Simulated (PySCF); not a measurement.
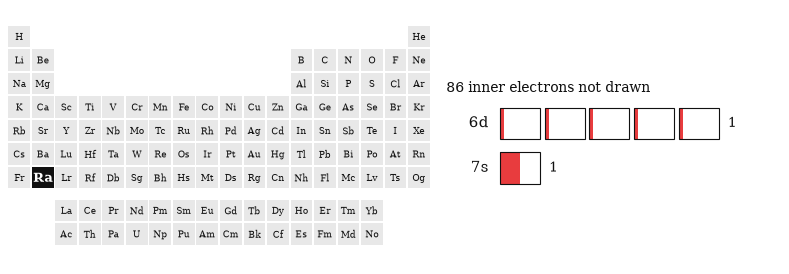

Figure 1. Left, the place of radium in the periodic table; right, the outer shells of the nominal configuration: a box for each of the 2l + 1 orbitals, shaded by the share of the shell that is filled, with the electron count at the right.

**Atomic calculation, with input and output: Ra**

Ra, configuration 1s2 2s2 2p6 3s2 3p6 3d10 4s2 4p6 4d10 4f14 5s2 5p6 5d10 6s2 6p6 6d1 7s1, multiplicity 3. Computed at this level: unrestricted B3LYP, aug-cc-pVTZ-X2C, spin-free X2C-1e, Gaussian nucleus (PySCF).

**The program's output (extracts)**
```
damping factor = 0
level_shift factor = 0
DIIS = <class 'pyscf.scf.diis.CDIIS'>
diis_start_cycle = 1
diis_space = 10
diis_damp = 0
SCF conv_tol = 1e-09
SCF conv_tol_grad = None
number electrons alpha = 45  beta = 43
XC functionals = B3LYP
    P. J. Stephens, F. J. Devlin, C. F. Chabalowski, and M. J. Frisch.,  J. Phys. Chem. 98, 11623 (1994)
cycle= 1 E= -24978.8820017578  delta_E= -0.00447  |g|= 0.0185  |ddm|= 0.968
cycle= 2 E= -24978.8822100047  delta_E= -0.000208  |g|= 0.0102  |ddm|= 0.204
cycle= 3 E= -24978.8822824665  delta_E= -7.25e-05  |g|= 0.000292  |ddm|= 0.0777
cycle= 4 E= -24978.8822825911  delta_E= -1.25e-07  |g|= 5.93e-05  |ddm|= 0.00208
cycle= 5 E= -24978.8822825965  delta_E= -5.38e-09  |g|= 7.07e-06  |ddm|= 0.000393
cycle= 6 E= -24978.8822825967  delta_E= -1.93e-10  |g|= 1.71e-06  |ddm|= 9.78e-05
converged SCF energy = -24978.8822825967  <S^2> = 2.0008801  2S+1 = 3.0005867
```

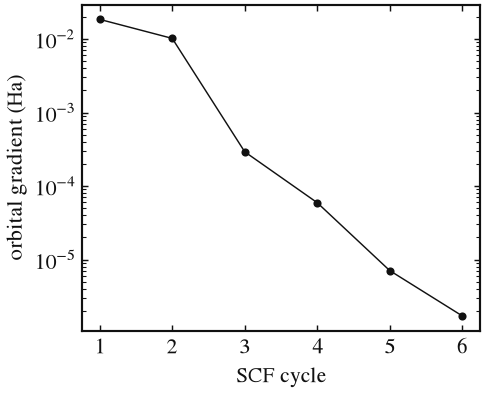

Figure 2. Convergence: orbital gradient against the SCF cycle. The residual falls at every step. It goes from 0.018 to 1.7×10⁻⁶ in 6 steps.

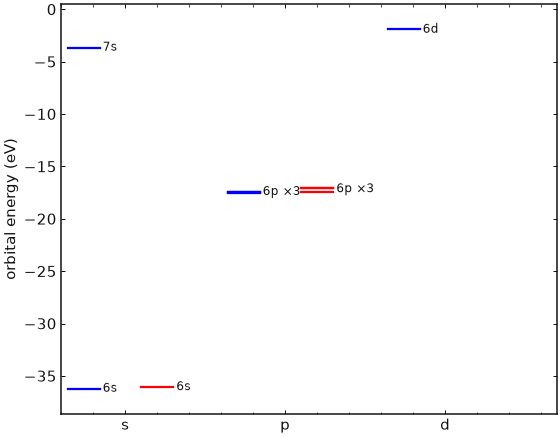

Figure 3. Orbital energies of the mean field, from the top down to −36.2 eV, by angular momentum, α spin at the left of each column and β at the right; ×n counts the orbitals under one label. Empty levels that the record names by l alone aren't drawn. The highest filled orbital is 6d α at −1.90 eV, the lowest empty one s β at −2.21 eV.

**The input**
```python
from pyscf import gto, scf, dft, mp, cc
import basis_set_exchange as bse
mol = gto.M(atom="Ra 0 0 0", charge=0, spin=2, symmetry="D2h",
            basis=gto.basis.parse(bse.get_basis("aug-cc-pVTZ-X2C", elements=["Ra"], fmt="nwchem")),
            nucmod="G")
mf = dft.UKS(mol, xc="B3LYP").sfx2c1e()
mf.irrep_nelec = {'Ag': (13, 12), 'B1g': (4, 3), 'B2g': (3, 3), 'B3g': (3, 3), 'Au': (1, 1), 'B1u': (7, 7), 'B2u': (7, 7), 'B3u': (7, 7)}
mf.kernel()
```

The script is an equivalent of what the driver set up; the driver started from orbitals of its own, so the log can be shorter than this script's would be, and it computed the properties (radii, ⟨L²⟩, response) afterwards. It held the occupations shell by shell, which the script's counts by irreducible representation don't always enforce.

**Results in brief**

| quantity | value |
| --- | --- |
| outcome | converged |
| total energy | −24978.8823 hartree |
| ⟨S²⟩ | 2.001 |
| ⟨L²⟩ | 6.01 |
| SCF iterations | 6 |
| hardware | 1 CPU thread, shared host |
| CPU time | 7 s (integrals apart) |

**Remarks**

This is not the ground configuration of the species.
